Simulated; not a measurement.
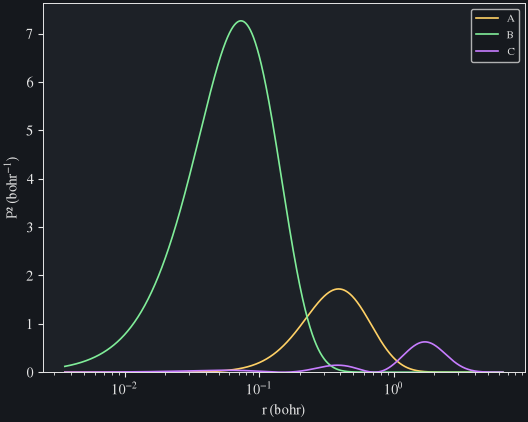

The radial probability densities P² of 3s, 1s and 2p. A is 2p; B is 1s; C is 3s. 1s: outer maximum at 0.0730 bohr, ⟨r⟩ = 0.112 bohr, 0 nodes, eigenvalue −1803 eV; 2p: outer maximum at 0.388 bohr, ⟨r⟩ = 0.537 bohr, 0 nodes, eigenvalue −116.9 eV; 3s: outer maximum at 1.70 bohr, ⟨r⟩ = 1.96 bohr, 2 nodes, eigenvalue −28.5 eV.

# Atomic calculation, with input and output: Si²⁺

System: the Si²⁺ ion in the configuration [Ne] 3s2.
Method: non-relativistic Kohn-Sham, PBE, spin-polarised, spherical densities, point nucleus (the in-house radial solver).

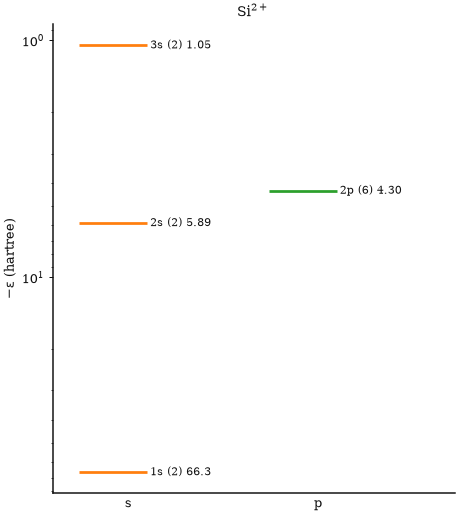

All occupied levels, on a logarithmic scale of binding energy, are drawn (occupations in brackets). The highest occupied level is 3s at −1.05 hartree. The highest 3 occupied levels, from the top down, are 3s (−1.05 hartree), 2p (−4.30 hartree), 2s (−5.89 hartree).

These pictures come from the run below.

### The input
```
Z 14
configuration [Ne] 3s2
relativity non-relativistic
functional pbe,pbe
spin polarised
nucleus point
```

Energies in input and log are in hartree, lengths in bohr.

### The program's output
```
1s      1   1.0000         -66.26248531
2s      1   1.0000          -5.88519160
2p      1   3.0000          -4.29748133
3s      1   1.0000          -1.04653123
1s      2   1.0000         -66.26248531
2s      2   1.0000          -5.88519160
2p      2   3.0000          -4.29748133
3s      2   1.0000          -1.04653123
Etot -288.32973214478454
Ekin 287.9385494233587
Encl -678.1732066311326
Eh 121.99078833232346
Exc -20.085863269334084
err 4.4592972371046114e-10
it 14
```

### Orbitals

| orbital | occupation | energy (eV) | ⟨r⟩ (bohr) | outer maximum (bohr) |
| --- | --- | --- | --- | --- |
| 1s up | 1 | −1803.1 | 0.1116 | 0.0730 |
| 1s down | 1 | −1803.1 | 0.1116 | 0.0730 |
| 2s up | 1 | −160.144 | 0.5691 | 0.456 |
| 2s down | 1 | −160.144 | 0.5691 | 0.456 |
| 2p up | 3 | −116.940 | 0.5367 | 0.388 |
| 2p down | 3 | −116.940 | 0.5367 | 0.388 |
| 3s up | 1 | −28.478 | 1.956 | 1.70 |
| 3s down | 1 | −28.478 | 1.956 | 1.70 |

### Slater integrals of the outer shells (hartree)

```
 integral   value
F0(3s,3s)  0.4606
F0(3s,2p)  0.6096
G1(3s,2p)  0.0449
F0(3s,2s)  0.6057
G0(3s,2s)  0.0357
F0(3s,1s)  0.6643
G0(3s,1s)  0.0172
F0(2p,2p)  1.7151
```

### Summary

- outcome: converged
- total energy: −288.329732 hartree
- kinetic energy: 287.938549 hartree
- electron–nucleus energy: −678.173207 hartree
- Hartree energy: 121.990788 hartree
- exchange–correlation energy: −20.085863 hartree
- radius at density 0.001 e/bohr³: 3.43 bohr
- SCF iterations: 14
- hardware: 1 CPU thread, shared host

Time and hardware: the run behind this took 0.22 s (wall time) on one thread (processor not recorded).
